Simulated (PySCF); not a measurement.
# Core-level calculation of C$_{2}$H$_{8}$Si$_{2}$

C$_{2}$H$_{8}$Si$_{2}$, computed with delta-SCF UKS SCAN, def2-TZVP on the ionised atom, pcseg-1 elsewhere, spin-free X2C (PySCF 2.14.0).

Figures and captions count atoms from 1; the log counts them from 0 in places.

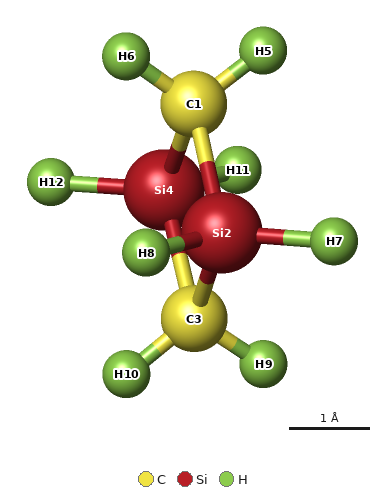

*The structure (ball-and-stick view, seen at an oblique angle; atoms are numbered from 1 in the order of the input).*

**The input**
```
{"job": {"kind": "xps", "basis": "def2-TZVP"}, "charge": 0, "multiplicity": 1}
C      0.112772     0.420348     1.229093
Si     1.267571    -0.165387    -0.169827
C     -0.194232    -0.406146    -1.369394
Si    -1.351737     0.155438     0.037562
H      0.263473     1.464714     1.543009
H      0.107343    -0.210012     2.130962
H      2.256118     0.866222    -0.614005
H      2.000563    -1.431162     0.144793
H     -0.184765     0.251531    -2.251880
H     -0.346297    -1.439979    -1.714891
H     -2.117077     1.404270    -0.267742
H     -2.311864    -0.900683     0.486232
```

The first line tells a small driver script what to run in PySCF; the rest is the geometry in Å.

Run on 1 CPU thread, shared host.

Launched with:
```bash
OMP_NUM_THREADS=1 python <driver script> task.json out
```

**What the program printed**
```
ground state, core basis on atom 0 (C), 121 functions
  cycle   1  E = -660.97777279  |g| = 5.87e-01
  cycle   2  E = -660.84875643  |g| = 8.62e-01
  cycle   3  E = -661.06732180  |g| = 6.69e-02
  cycle   4  E = -661.06880493  |g| = 2.25e-02
  cycle   5  E = -661.06894960  |g| = 7.83e-03
  cycle   6  E = -661.06896291  |g| = 3.20e-03
  cycle   7  E = -661.06896789  |g| = 6.65e-04
  cycle   8  E = -661.06896773  |g| = 4.85e-05
  E(ground) = -661.13508448 Eh
hole in C 1s of atom 0
  cycle   1  E = -649.84471938  |g| = 1.47e+00
  cycle   2  E = -649.16219749  |g| = 1.67e+00
  cycle   3  E = -650.33999443  |g| = 3.92e-01
  cycle   4  E = -650.40828985  |g| = 9.76e-02
  cycle   5  E = -650.41253332  |g| = 4.90e-02
  cycle   6  E = -650.41389316  |g| = 7.18e-03
  cycle   7  E = -650.41392596  |g| = 2.72e-03
  cycle   8  E = -650.41393344  |g| = 8.55e-04
  cycle   9  E = -650.41393345  |g| = 2.50e-04
  E(ion) = -650.47878700 Eh   <S^2> = 0.7675   hole on atom = 1.000   binding energy = 289.973 eV
ground state, core basis on atom 1 (Si), 123 functions
  cycle   1  E = -661.09496851  |g| = 4.08e-02
  cycle   2  E = -661.09493739  |g| = 3.20e-02
  cycle   3  E = -661.09511596  |g| = 9.62e-03
  cycle   4  E = -661.09514025  |g| = 1.51e-03
  cycle   5  E = -661.09514169  |g| = 5.64e-04
  cycle   6  E = -661.09514175  |g| = 8.08e-05
  E(ground) = -661.11995522 Eh
hole in Si 1s of atom 1
  cycle   1  E = -592.15336559  |g| = 2.95e+00
  cycle   2  E = -592.22528153  |g| = 1.70e+00
  cycle   3  E = -592.83023115  |g| = 6.09e-01
  cycle   4  E = -593.08144603  |g| = 1.48e-01
  cycle   5  E = -593.09314163  |g| = 6.34e-02
  cycle   6  E = -593.09553598  |g| = 1.24e-02
  cycle   7  E = -593.09562316  |g| = 2.22e-03
  cycle   8  E = -593.09562617  |g| = 5.37e-04
  cycle   9  E = -593.09562601  |g| = 2.68e-04
  E(ion) = -593.12869014 Eh   <S^2> = 0.7523   hole on atom = 1.000   binding energy = 1850.137 eV
hole in Si 2p of atom 1
  cycle   1  E = -656.82889196  |g| = 1.19e+00
  cycle   2  E = -656.65952037  |g| = 1.05e+00
  cycle   3  E = -657.10126883  |g| = 2.71e-01
  cycle   4  E = -657.14931179  |g| = 7.33e-02
  cycle   5  E = -657.15149855  |g| = 4.29e-02
  cycle   6  E = -657.15261574  |g| = 2.92e-03
  cycle   7  E = -657.15262048  |g| = 7.39e-04
  cycle   8  E = -657.15262170  |g| = 2.61e-04
  E(ion) = -657.19016772 Eh   <S^2> = 0.7525   hole on atom = 1.003   binding energy = 106.935 eV
  2p3/2 = 106.741 eV   2p1/2 = 107.352 eV
```

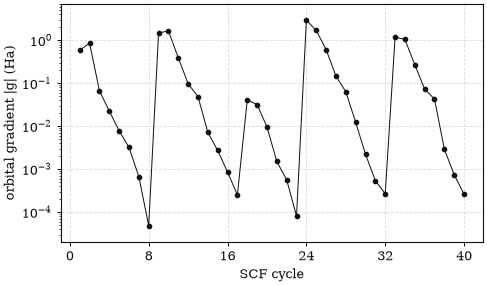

*Convergence of the self-consistent field: orbital gradient |g| against the SCF cycle.*

All cycles printed in the log are drawn one after another.

**Results in brief**

| quantity | value |
| --- | --- |
| outcome | converged |
| wall time | 14 s |
| peak memory | 0.54 GiB |

Hardware: one thread of Arm Neoverse V1. The machine was shared with other jobs.
